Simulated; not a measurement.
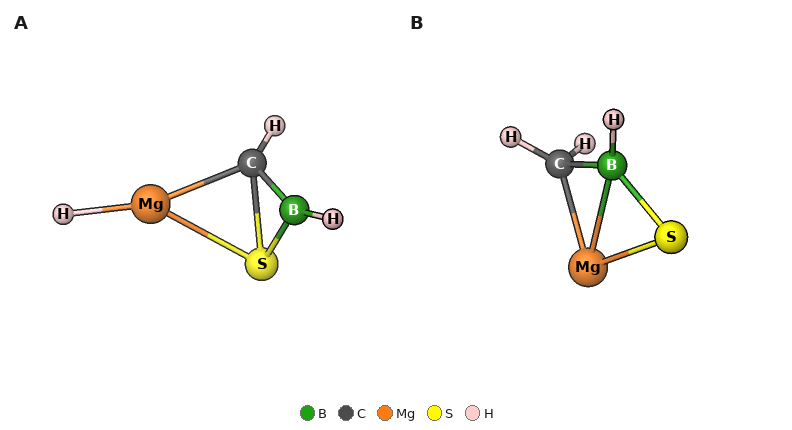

2 stationary structures of one formula. Geometries: PBE0-D4/def2-TZVP. Electronic energies: RHF-CCSD(T) (frozen core)/def2-TZVPP, without zero-point energy. No frequency run is at hand to confirm each as a minimum. Each is one conformer, not always the lowest.

Rank them by energy, lowest first.

Answer. B is lowest (C1); A lies 1.441 eV above it (C1).

Give E(B) − E(A) in eV at these levels too: PBE-D4/def2-TZVPP; r2SCAN-D4/def2-TZVPP; RHF-CCSD(T) (frozen core)/def2-TZVPP; ωB97M-V/def2-TZVPP; PBE0-D4/def2-TZVP; PBE0-D4/def2-TZVPP; B3LYP-D4/def2-TZVPP.

```csv
level,E(B) − E(A) (eV)
PBE-D4/def2-TZVPP,−1.516
r2SCAN-D4/def2-TZVPP,−1.485
RHF-CCSD(T) (frozen core)/def2-TZVPP,−1.441
ωB97M-V/def2-TZVPP,−1.395
PBE0-D4/def2-TZVP,−1.500
PBE0-D4/def2-TZVPP,−1.505
B3LYP-D4/def2-TZVPP,−1.448
```

Run times: 14 timed runs behind this (inputs of 7 atoms) took 1.9 to 47 s of wall time each (median 3 s), on 2 threads of Intel Xeon 6975P-C. The hosts were shared, so the times are rough. The program was a development build.
